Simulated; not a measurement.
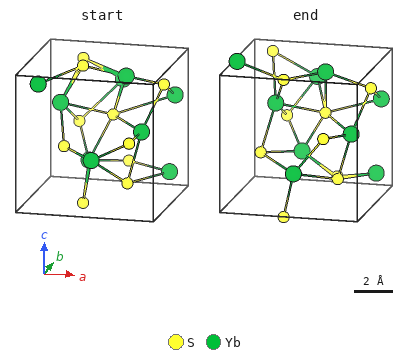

The structure of an amorphous cell of composition YbS (coarse preliminary run) before (left) and after (right) a relaxation, at one scale.

A ball-and-stick model of the cell of the calculation, seen slightly off an axis.

Method: DFT PBEsol, scalar-relativistic, plane waves, PAW. (plane-wave cutoff 420 eV; k-point mesh 1 × 1 × 1; occupations gaussian; smearing width 0.1 eV; no spin polarisation; atoms relaxed in a fixed cell; force threshold 0.3 eV/Å; at most 10 steps)

Question: Describe what moved and what it gained.

Answer: The relaxation stopped without meeting its thresholds, so the last structure isn't shown to be converged. It used up its limit of 10 steps. Over 9 geometry steps the energy falls by 11.583 eV per cell of the calculation. Largest force component: 4.2 eV/Å at the start, 0.39 eV/Å at the end. The largest move is that of a Yb atom, 1.33 Å along [−1 2 3]. Largest moves by element: Yb 1.33 Å, S 1.08 Å. The lattice vectors keep their values. Among the contacts that change: S–Yb 4.298 → 2.832 Å, S–Yb 2.806 → 4.197 Å, S–Yb 3.258 → 4.451 Å, S–Yb 2.486 → 3.609 Å. New bonds form, among them: S–Yb (4.10 → 3.13 Å), S–Yb (4.30 → 2.83 Å). Bonds break, among them: S–Yb (2.81 → 4.20 Å), S–Yb (3.26 → 4.45 Å). Among the angles between lasting bonds that change: S–Yb–S 177.6° → 131.3°, S–Yb–S 132.8° → 92.8°, Yb–S–Yb 121.0° → 82.8°.

Limits of the set-up: the periodic images lie only 7.7 Å apart, so the values are limited by the cell's size; 4f states are treated without a Hubbard U.

Run time: the PBEsol relaxation behind this (18 atoms in its input) lasted 28 s of wall time on 8 threads of Arm Neoverse V1, with a peak memory of 0.61 GiB. Command: `dft run input.yaml --threads 8 --pin off --max-ram 14336MiB --backend cpu --events-out ev --progress --plain --runs-dir out`. The host was shared, so the time is rough. The program was a development build.
